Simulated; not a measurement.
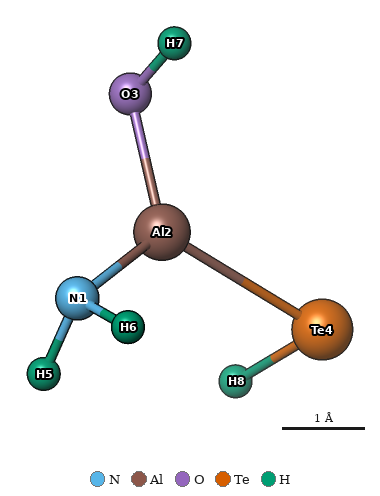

*The input geometry (ball-and-stick view, seen at a tilt; atoms are numbered from 1 in the order of the input). Sticks mark near contacts.*

Bond lengths as drawn: Al–N 1.85 Å, Al–O 1.81 Å, Al–Te 2.55 Å, H–N 1.07 to 1.10 Å, H–O 1.03 Å and H–Te 1.74 Å.

# AlNH4TeO: geometry relaxation

- system: AlNH4TeO
- method: RHF/def2-mTZVP

It belongs to a series of runs on one base structure; here: end point A relaxed. Figures and captions count atoms from 1; the log counts them from 0 in places.

The input:
```yaml
crystal:
  periodic: [false, false, false]
  atoms:
    - { symbol: "N", position_ang: [-0.3034, 1.6138, -0.2096] }
    - { symbol: Al, position_ang: [0.3395, -0.1009, 0.0603] }
    - { symbol: O, position_ang: [2.1038, -0.4189, -0.164] }
    - { symbol: Te, position_ang: [-1.1851, -2.0255, 0.7475] }
    - { symbol: H, position_ang: [-1.0876, 1.5688, -0.9737] }
    - { symbol: H, position_ang: [-0.8322, 1.9542, 0.6616] }
    - { symbol: H, position_ang: [2.5506, -0.2555, 0.7505] }
    - { symbol: H, position_ang: [-1.4936, -2.3931, -0.9285] }
basis:
  gaussian: { orbitals: def2-mTZVP }
hamiltonian:
  xc: hf
relax:
  f_tol: 0.02
  max_steps: 50
```

Hardware: 2 threads of Intel Xeon (Granite Rapids), 16 GiB of memory available, shared host.

Launched with:
```bash
dft run input.yaml --threads 2 --pin off --max-ram 3072MiB --backend cpu --events-out ev --progress --plain --runs-dir out
```

The program's output:
```
The last accepted step is kept in [file] (removed where the run ends without a failure and the disk answers)
Engine: dft, x86_64-unknown-linux-gnu
Functional definition: HF
  exchange = exact_x
  correlation = 0
1220 factors; integrals over basis functions are off by at most 7.3e-4 eV
mean field evaluation 1: about -17428.2936 eV, gradient 5.1e1 eV
mean field evaluation 2: about -17428.4243 eV, gradient 5.1e1 eV
mean field evaluation 4: about -17433.7328 eV, gradient 3.3e0 eV
mean field evaluation 8: about -17433.7977 eV, gradient 1.2e-1 eV
mean field -17433.79782558 eV, -640.6802530377 hartree, gradient 6.1e-5 eV, S^2 0.000000; 0 other end points of the search recorded, 0 dependent functions left out
the calculation of the forces begins
reference -17433.79782558 eV, -640.6802530377 hartree; 28, 28 occupied and 85, 85 virtual orbitals, 1220 factors
relax step   1: F+E_penalty+E_count = -17433.79782558 eV  Δ(F+E_penalty+E_count) = +0.000e0 eV  max|allowed force component| = 3.982e0 eV/Å  Δτ_max = 0.0000 Å  (40 SCF iters, accepted)
these checks for a lower state are left out or cut short: starts, cluster_reference, orbital_swaps, neighbouring_geometries, increment
1220 factors; integrals over basis functions are off by at most 6.7e-4 eV
mean field evaluation 16: about -17434.3790 eV, gradient 6.4e-3 eV
mean field -17434.37905124 eV, -640.7016126865 hartree, gradient 2.5e-5 eV, S^2 0.000000; 0 other end points of the search recorded, 0 dependent functions left out
[... from here on the field's lines of each further geometry are left out, up to the last ...]
relax step   2: F+E_penalty+E_count = -17434.37905124 eV  Δ(F+E_penalty+E_count) = -5.812e-1 eV  max|allowed force component| = 1.585e0 eV/Å  Δτ_max = 0.1609 Å  (40 SCF iters, accepted)
relax step   3: F+E_penalty+E_count = -17434.54447956 eV  Δ(F+E_penalty+E_count) = -1.654e-1 eV  max|allowed force component| = 1.650e0 eV/Å  Δτ_max = 0.1835 Å  (40 SCF iters, accepted)
relax step   4: F+E_penalty+E_count = -17434.69219664 eV  Δ(F+E_penalty+E_count) = -1.477e-1 eV  max|allowed force component| = 1.509e0 eV/Å  Δτ_max = 0.1895 Å  (39 SCF iters, accepted)
relax step   5: F+E_penalty+E_count = -17434.82334271 eV  Δ(F+E_penalty+E_count) = -1.311e-1 eV  max|allowed force component| = 1.047e0 eV/Å  Δτ_max = 0.1996 Å  (39 SCF iters, accepted)
relax step   6: F+E_penalty+E_count = -17435.00804659 eV  Δ(F+E_penalty+E_count) = -1.847e-1 eV  max|allowed force component| = 6.259e-1 eV/Å  Δτ_max = 0.2000 Å  (40 SCF iters, accepted)
relax step   7: F+E_penalty+E_count = -17435.11109932 eV  Δ(F+E_penalty+E_count) = -1.031e-1 eV  max|allowed force component| = 7.652e-1 eV/Å  Δτ_max = 0.1997 Å  (39 SCF iters, accepted)
relax step   8: F+E_penalty+E_count = -17435.19824378 eV  Δ(F+E_penalty+E_count) = -8.714e-2 eV  max|allowed force component| = 1.186e0 eV/Å  Δτ_max = 0.1949 Å  (40 SCF iters, accepted)
relax step   9: F+E_penalty+E_count = -17435.31001110 eV  Δ(F+E_penalty+E_count) = -1.118e-1 eV  max|allowed force component| = 3.955e-1 eV/Å  Δτ_max = 0.1996 Å  (40 SCF iters, accepted)
relax step  10: F+E_penalty+E_count = -17435.36936356 eV  Δ(F+E_penalty+E_count) = -5.935e-2 eV  max|allowed force component| = 2.193e-1 eV/Å  Δτ_max = 0.1996 Å  (40 SCF iters, accepted)
relax step  11: F+E_penalty+E_count = -17435.38786478 eV  Δ(F+E_penalty+E_count) = -1.850e-2 eV  max|allowed force component| = 4.977e-1 eV/Å  Δτ_max = 0.1969 Å  (40 SCF iters, accepted)
relax step  12: F+E_penalty+E_count = -17435.37103507 eV  Δ(F+E_penalty+E_count) = +1.683e-2 eV  max|allowed force component| = 6.127e-1 eV/Å  Δτ_max = 0.1903 Å  (40 SCF iters, rejected (line search))
relax step  13: F+E_penalty+E_count = -17435.41514546 eV  Δ(F+E_penalty+E_count) = -2.728e-2 eV  max|allowed force component| = 1.064e-1 eV/Å  Δτ_max = 0.0952 Å  (40 SCF iters, accepted)
relax step  14: F+E_penalty+E_count = -17435.42500062 eV  Δ(F+E_penalty+E_count) = -9.855e-3 eV  max|allowed force component| = 4.674e-2 eV/Å  Δτ_max = 0.0999 Å  (41 SCF iters, accepted)
relax step  15: F+E_penalty+E_count = -17435.43093986 eV  Δ(F+E_penalty+E_count) = -5.939e-3 eV  max|allowed force component| = 6.834e-2 eV/Å  Δτ_max = 0.1497 Å  (40 SCF iters, accepted)
relax step  16: F+E_penalty+E_count = -17435.42956363 eV  Δ(F+E_penalty+E_count) = +1.376e-3 eV  max|allowed force component| = 7.944e-2 eV/Å  Δτ_max = 0.0583 Å  (42 SCF iters, rejected (line search))
relax step  17: F+E_penalty+E_count = -17435.43139118 eV  Δ(F+E_penalty+E_count) = -4.513e-4 eV  max|allowed force component| = 3.019e-2 eV/Å  Δτ_max = 0.0292 Å  (41 SCF iters, accepted)
the calculation of the forces begins
reference -17435.43144918 eV, -640.7402875976 hartree; 28, 28 occupied and 85, 85 virtual orbitals, 1220 factors
relax step  18: F+E_penalty+E_count = -17435.43144918 eV  Δ(F+E_penalty+E_count) = -5.801e-5 eV  max|allowed force component| = 5.798e-3 eV/Å  Δτ_max = 0.0075 Å  (43 SCF iters, accepted)
```

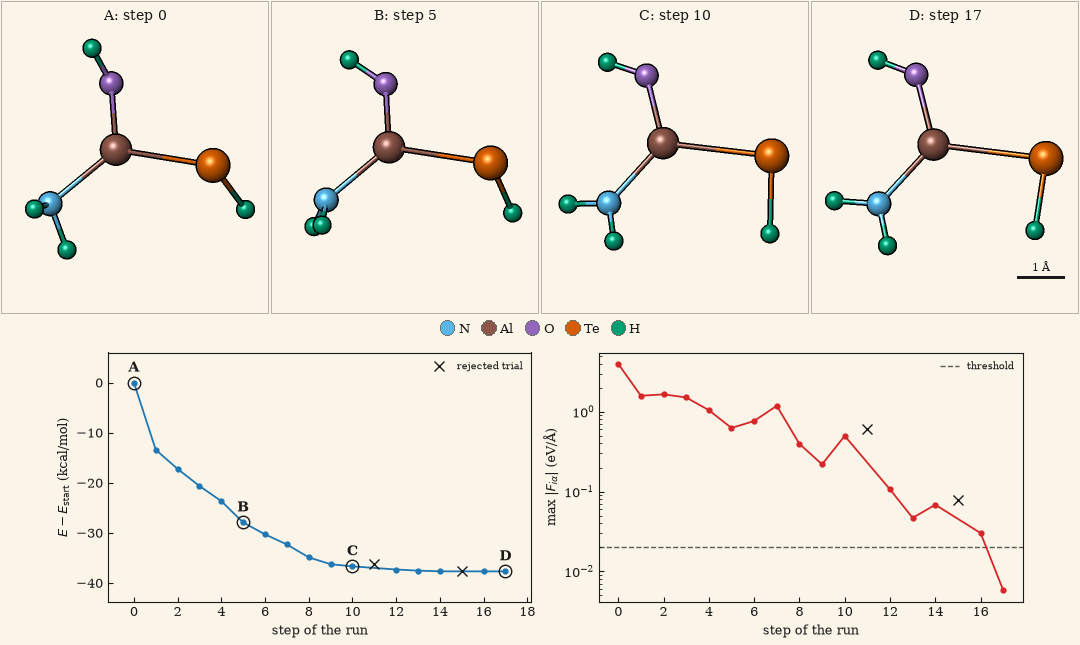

*Frames of the relaxation (ball-and-stick view, seen at a tilt) above the curves, on which the letters mark them (the first geometry is step 0 here and step 1 in the log).*

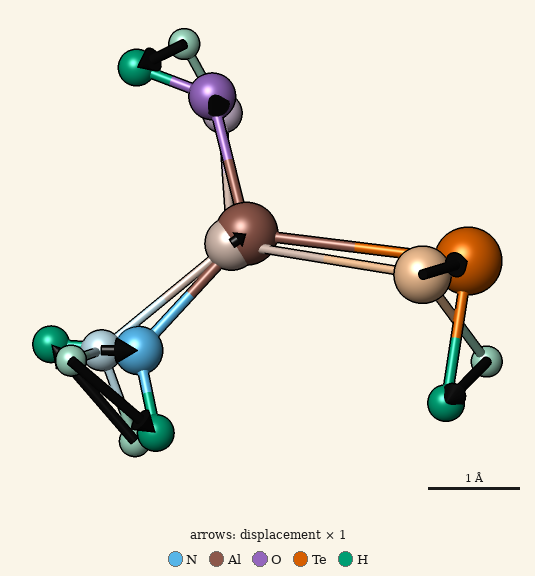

*Start (faint) and end (solid) with the displacements as black arrows, at true length (ball-and-stick view, seen at a tilt). The two geometries are laid on each other by the best rigid fit.*

The largest move after the best rigid fit is that of H5, 1.41 Å. By element the largest moves are H 1.41 Å, Te 0.90 Å, O 0.50 Å, N 0.42 Å, Al 0.20 Å. Distances before and after: Al2–O3 1.807 → 1.680 Å, N1–H5 1.096 → 0.998 Å, N1–Al2 1.851 → 1.760 Å, O3–H7 1.031 → 0.941 Å. Among the angles that change: Al2–O3–H7 106.6° → 128.5°, Al2–N1–H5 108.2° → 125.1°, Al2–N1–H6 110.3° → 125.1°. After 17 geometry steps the energy has fallen by 37.7 kcal/mol. The largest force component goes from 4 to 0.0058 eV/Å. The line search rejected the trial steps at points 11, 15 (counted from 0) and went back. (Atoms are counted from 1 in the order of the input.)

```
1220 factors; integrals over basis functions are off by at most 6.7e-4 eV
mean field -17435.43144918 eV, -640.7402875976 hartree, gradient 1.4e-5 eV, S^2 0.000000; 1 other end points of the search recorded, 0 dependent functions left out
the calculation of the forces begins
reference -17435.43144918 eV, -640.7402875976 hartree; 28, 28 occupied and 85, 85 virtual orbitals, 1220 factors
Total energy: -17435.43144918 eV, -640.7402875976 hartree
Atom 0 at    -0.448250     1.218705    -0.250410 Å, force     0.005798    -0.000277     0.000137 eV/Å
Atom 1 at     0.392370    -0.290633     0.083421 Å, force    -0.004800    -0.005016    -0.000481 eV/Å
Atom 2 at     2.055810    -0.383619     0.299512 Å, force    -0.000897    -0.000088     0.000961 eV/Å
Atom 3 at    -0.838746    -2.514677     0.275386 Å, force     0.000751     0.001966    -0.000765 eV/Å
Atom 4 at    -0.011487     2.111796    -0.336665 Å, force    -0.001844     0.002487    -0.000303 eV/Å
Atom 5 at    -1.432490     1.310160    -0.382927 Å, force    -0.000228    -0.000773     0.000247 eV/Å
Atom 6 at     2.689454     0.311771     0.273725 Å, force     0.001248     0.001940    -0.000481 eV/Å
Atom 7 at    -2.314660    -1.820603    -0.017943 Å, force    -0.000028    -0.000239     0.000685 eV/Å
Dipole moment:     0.023304     0.649479    -0.095958 e Å
```

Trajectory as extended XYZ (Å, eV, eV/Å), 18 frames, from step=1 to step=18:
```
8
Properties=species:S:1:pos:R:3:forces:R:3 step=1 energy=-17433.79783
N    -0.3034    1.6138   -0.2096   -3.2924  -0.6212   0.1328
Al    0.3395   -0.1009    0.0603    2.1897   0.7825  -0.8309
O     2.1038   -0.4189   -0.1640   -1.0404   1.1150   3.9821
Te   -1.1851   -2.0255    0.7475   -0.4583  -0.6137  -1.0412
H    -1.0876    1.5688   -0.9737    2.2555   0.3753   2.2115
H    -0.8322    1.9542    0.6616    1.2413  -0.6549  -2.2015
H     2.5506   -0.2555    0.7505   -1.1384  -0.6757  -3.4334
H    -1.4936   -2.3931   -0.9285    0.2430   0.2928   1.1806
8
Properties=species:S:1:pos:R:3:forces:R:3 step=2 energy=-17434.37905
N    -0.3080    1.6031   -0.1780   -1.5852  -0.5532  -0.3707
Al    0.3190   -0.0987    0.0354    1.2305   0.1223  -0.1177
O     2.0373   -0.4092   -0.1336   -1.1597   0.5666   1.5519
Te   -1.2103   -2.1315    0.7156    0.4476   0.5861   1.2938
H    -0.9758    1.6844   -0.9700    1.0743   0.0721   0.9661
H    -0.8570    1.9351    0.6191    0.5417  -0.1597  -0.5848
H     2.5283   -0.2423    0.6852   -0.2491  -0.2870  -1.2611
H    -1.4416   -2.3980   -0.8296   -0.3001  -0.3472  -1.4776
8
Properties=species:S:1:pos:R:3:forces:R:3 step=3 energy=-17434.54448
N    -0.3211    1.5531   -0.1386   -0.5199  -0.3443   0.2293
Al    0.3360   -0.0985    0.2169    0.1540   0.1899  -1.1993
O     1.9803   -0.4362   -0.0948    0.1586   0.5850   1.6500
Te   -1.2329   -2.1108    0.6740    0.0122  -0.0589   0.9664
H    -0.8819    1.6421   -0.9796    0.4848  -0.0199   0.3145
H    -0.8875    1.9656    0.5854    0.1620   0.0308  -0.1356
H     2.6136   -0.1291    0.5687   -0.4448  -0.4127  -1.1470
H    -1.5146   -2.4434   -0.8877   -0.0069   0.0301  -0.6783
8
Properties=species:S:1:pos:R:3:forces:R:3 step=4 energy=-17434.69220
N    -0.3174    1.5231   -0.0895   -0.6001  -0.2223  -0.5200
Al    0.3093   -0.1505    0.1759   -0.0185   0.3241  -0.4788
O     1.9525   -0.4797   -0.0617    0.9025   0.8837   1.5087
Te   -1.2537   -2.1409    0.7266    0.0036  -0.0877   0.1774
H    -0.7185    1.7332   -1.0102    0.5920  -0.0643   0.9297
H    -0.9621    1.8953    0.5890    0.1126  -0.0743  -0.2342
H     2.6059   -0.0102    0.4940   -0.9845  -0.8147  -1.3121
H    -1.5240   -2.4276   -0.8801   -0.0077   0.0554  -0.0706
8
Properties=species:S:1:pos:R:3:forces:R:3 step=5 energy=-17434.82334
N    -0.3373    1.5341   -0.0508   -0.7031   0.0498  -0.6347
Al    0.2791   -0.1306    0.1741   -0.0672   0.0290  -0.1454
O     1.8957   -0.5426   -0.0256    0.8366   0.7441   0.7414
Te   -1.1893   -2.1563    0.7614   -0.1879  -0.1527   0.1281
H    -0.5546    1.8468   -1.0029    0.4276  -0.0940   1.0469
H    -1.1042    1.8283    0.5397    0.3141  -0.0977  -0.3826
H     2.5903   -0.0297    0.3976   -0.5677  -0.5069  -0.7285
H    -1.4876   -2.4070   -0.8493   -0.0523   0.0284  -0.0252
8
Properties=species:S:1:pos:R:3:forces:R:3 step=6 energy=-17435.00805
N    -0.3637    1.4593   -0.0330   -0.3924  -0.0992  -0.4099
Al    0.3007   -0.1801    0.1814   -0.0473  -0.0145   0.0937
O     1.9427   -0.5055    0.0226    0.2855   0.3304   0.2922
Te   -1.2033   -2.1987    0.7836    0.0724   0.0285  -0.0371
H    -0.3716    1.8972   -0.9451    0.1872   0.0139   0.6259
H    -1.2197    1.6983    0.4409    0.2416  -0.0525  -0.2814
H     2.6262    0.0869    0.3131   -0.2499  -0.2195  -0.3204
H    -1.6193   -2.3144   -0.8195   -0.0972   0.0128   0.0370
8
Properties=species:S:1:pos:R:3:forces:R:3 step=7 energy=-17435.11110
N    -0.3963    1.3694   -0.0373   -0.2801   0.1835  -0.6383
Al    0.3427   -0.2234    0.1877   -0.0456   0.0266   0.1643
O     1.9980   -0.4791    0.0614    0.3040   0.3131   0.1877
Te   -1.1867   -2.1954    0.7869    0.0235  -0.1370  -0.1486
H    -0.2695    1.9072   -0.8873    0.0111  -0.1043   0.7652
H    -1.3092    1.5554    0.3454    0.3221  -0.0272  -0.2873
H     2.6571    0.1712    0.2720   -0.2611  -0.2649  -0.2222
H    -1.7441   -2.1624   -0.7848   -0.0739   0.0102   0.1792
8
Properties=species:S:1:pos:R:3:forces:R:3 step=8 energy=-17435.19824
N    -0.4201    1.3176   -0.0573    0.2552   0.5588  -1.0503
Al    0.3557   -0.2557    0.1914   -0.0539   0.1272   0.1172
O     2.0263   -0.4612    0.1118    0.3962   0.6362   0.1264
Te   -1.1470   -2.2569    0.7770   -0.0430  -0.0382  -0.3704
H    -0.1270    1.9883   -0.7820   -0.4527  -0.7431   1.1863
H    -1.3732    1.4808    0.2181    0.3335   0.0537  -0.2510
H     2.6584    0.2489    0.2138   -0.5063  -0.5948  -0.1432
H    -1.8810   -2.1189   -0.7288    0.0709   0.0003   0.3851
8
Properties=species:S:1:pos:R:3:forces:R:3 step=9 energy=-17435.31001
N    -0.4204    1.2645   -0.1134   -0.3407   0.3955  -0.2823
Al    0.3631   -0.2724    0.2280    0.1561   0.0039  -0.1664
O     2.0369   -0.4344    0.1580    0.1221   0.1862   0.1236
Te   -1.0662   -2.3401    0.7144   -0.0225   0.0033  -0.1371
H    -0.0770    2.0318   -0.6682    0.0010  -0.3650   0.3538
H    -1.3966    1.4066    0.0685    0.2098  -0.0126  -0.0575
H     2.6518    0.2845    0.1805   -0.1373  -0.1973  -0.0255
H    -1.9996   -1.9976   -0.6237    0.0116  -0.0139   0.1913
8
Properties=species:S:1:pos:R:3:forces:R:3 step=10 energy=-17435.36936
N    -0.4442    1.2308   -0.1546    0.0515   0.2193  -0.1876
Al    0.3763   -0.2862    0.1859   -0.0062  -0.0821  -0.0258
O     2.0523   -0.4097    0.2006    0.0716   0.0972   0.0504
Te   -0.9850   -2.4076    0.6267   -0.0167   0.0625  -0.1407
H    -0.0240    2.0374   -0.5781   -0.1129  -0.1807   0.1735
H    -1.4257    1.3751   -0.0448    0.0316   0.0173  -0.0289
H     2.6591    0.3127    0.1965   -0.0319  -0.0874   0.0063
H    -2.1169   -1.9096   -0.4882    0.0129  -0.0462   0.1528
8
Properties=species:S:1:pos:R:3:forces:R:3 step=11 energy=-17435.38787
N    -0.4453    1.2212   -0.1971    0.2390   0.2478  -0.1267
Al    0.3939   -0.2891    0.1432   -0.0834   0.0492  -0.0464
O     2.0708   -0.3885    0.2369   -0.0947  -0.0252   0.0093
Te   -0.9160   -2.4454    0.5222   -0.4337   0.0656  -0.3094
H     0.0073    2.0606   -0.5150   -0.2247  -0.2476   0.1416
H    -1.4301    1.3648   -0.1222    0.0518   0.0084  -0.0453
H     2.6747    0.3333    0.2326    0.0480   0.0161   0.0165
H    -2.2632   -1.9139   -0.3565    0.4977  -0.1142   0.3603
8
Properties=species:S:1:pos:R:3:forces:R:3 step=12 energy=-17435.37104 accepted=F
N    -0.4538    1.2276   -0.2407    0.1394   0.3100  -0.1371
Al    0.3620   -0.3078    0.0424    0.2441  -0.1171   0.3381
O     2.0333   -0.4104    0.2356    0.0456   0.1894  -0.0794
Te   -0.8368   -2.5311    0.4627   -0.5453   0.6127  -0.4537
H     0.0160    2.1003   -0.4335   -0.3162  -0.4848   0.1042
H    -1.4440    1.3622   -0.2200    0.1242   0.0506  -0.0531
H     2.6390    0.3111    0.3002   -0.0784  -0.1268  -0.0232
H    -2.2237   -1.8091   -0.2026    0.3866  -0.4339   0.3043
8
Properties=species:S:1:pos:R:3:forces:R:3 step=13 energy=-17435.41514
N    -0.4422    1.2325   -0.2151    0.0780   0.0565  -0.0382
Al    0.3820   -0.2872    0.1201   -0.0186   0.0255  -0.0179
O     2.0560   -0.3934    0.2466   -0.0288   0.0228   0.0069
Te   -0.8848   -2.4766    0.4612   -0.0774   0.0131  -0.0800
H     0.0138    2.0868   -0.4671   -0.0876  -0.1007   0.0509
H    -1.4305    1.3668   -0.1908    0.0212   0.0087  -0.0282
H     2.6691    0.3215    0.2512    0.0069  -0.0233   0.0111
H    -2.2714   -1.9075   -0.2619    0.1064  -0.0026   0.0954
8
Properties=species:S:1:pos:R:3:forces:R:3 step=14 energy=-17435.42500
N    -0.4433    1.2281   -0.2298    0.0152   0.0373  -0.0160
Al    0.3846   -0.2885    0.1036   -0.0002  -0.0106  -0.0076
O     2.0556   -0.3903    0.2599   -0.0180   0.0140   0.0066
Te   -0.8609   -2.4966    0.3917   -0.0290   0.0149  -0.0376
H     0.0100    2.0964   -0.4270   -0.0381  -0.0459   0.0222
H    -1.4332    1.3493   -0.2542    0.0138   0.0003  -0.0173
H     2.6733    0.3202    0.2700    0.0095  -0.0131   0.0054
H    -2.2942   -1.8756   -0.1701    0.0467   0.0030   0.0444
8
Properties=species:S:1:pos:R:3:forces:R:3 step=15 energy=-17435.43094
N    -0.4462    1.2191   -0.2489   -0.0683  -0.0113   0.0048
Al    0.3890   -0.2929    0.0855    0.0031  -0.0092  -0.0171
O     2.0539   -0.3847    0.2871    0.0240   0.0033   0.0098
Te   -0.8381   -2.5191    0.2806   -0.0181   0.0289  -0.0006
H    -0.0028    2.1048   -0.3676    0.0086   0.0180   0.0051
H    -1.4341    1.3202   -0.3501    0.0436  -0.0067  -0.0037
H     2.6804    0.3179    0.2885    0.0000  -0.0063  -0.0026
H    -2.3101   -1.8224   -0.0311    0.0071  -0.0166   0.0043
8
Properties=species:S:1:pos:R:3:forces:R:3 step=16 energy=-17435.42956 accepted=F
N    -0.4494    1.2197   -0.2466    0.0628  -0.0141  -0.0273
Al    0.3941   -0.2933    0.0640   -0.0152   0.0083   0.0794
O     2.0577   -0.3846    0.2812   -0.0205  -0.0174  -0.0101
Te   -0.8435   -2.5092    0.3103    0.0089  -0.0035  -0.0357
H    -0.0115    2.1142   -0.3107   -0.0109   0.0027  -0.0155
H    -1.4303    1.3113   -0.3968   -0.0371   0.0067   0.0087
H     2.6891    0.3130    0.2787    0.0091   0.0131  -0.0077
H    -2.3142   -1.8282   -0.0360    0.0029   0.0042   0.0082
8
Properties=species:S:1:pos:R:3:forces:R:3 step=17 energy=-17435.43139
N    -0.4476    1.2191   -0.2495    0.0274   0.0257  -0.0042
Al    0.3936   -0.2902    0.0824    0.0089   0.0029   0.0045
O     2.0574   -0.3854    0.2975   -0.0045   0.0078  -0.0022
Te   -0.8395   -2.5124    0.2771    0.0004  -0.0073  -0.0002
H    -0.0145    2.1139   -0.3433   -0.0058  -0.0302   0.0062
H    -1.4325    1.3072   -0.3761   -0.0228   0.0029  -0.0039
H     2.6903    0.3111    0.2773   -0.0039  -0.0048  -0.0006
H    -2.3152   -1.8205   -0.0214    0.0002   0.0030   0.0004
8
Properties=species:S:1:pos:R:3:forces:R:3 step=18 energy=-17435.43145
N    -0.4482    1.2187   -0.2504    0.0058  -0.0003   0.0001
Al    0.3924   -0.2906    0.0834   -0.0048  -0.0050  -0.0005
O     2.0558   -0.3836    0.2995   -0.0009  -0.0001   0.0010
Te   -0.8387   -2.5147    0.2754    0.0008   0.0020  -0.0008
H    -0.0115    2.1118   -0.3367   -0.0018   0.0025  -0.0003
H    -1.4325    1.3102   -0.3829   -0.0002  -0.0008   0.0002
H     2.6895    0.3118    0.2737    0.0012   0.0019  -0.0005
H    -2.3147   -1.8206   -0.0179    0.0000  -0.0002   0.0007
```

Summary:

```json
{"quantity": "outcome", "value": "converged"}
{"quantity": "total energy", "value": "−17435.4314 eV"}
{"quantity": "mean-field energy", "value": "−17435.4314 eV"}
{"quantity": "largest force (length of the vector) at the end", "value": "0.007 eV/Å"}
{"quantity": "wall time", "value": "31 s (CPU time 58 s)"}
{"quantity": "peak memory", "value": "0.27 GiB"}
```
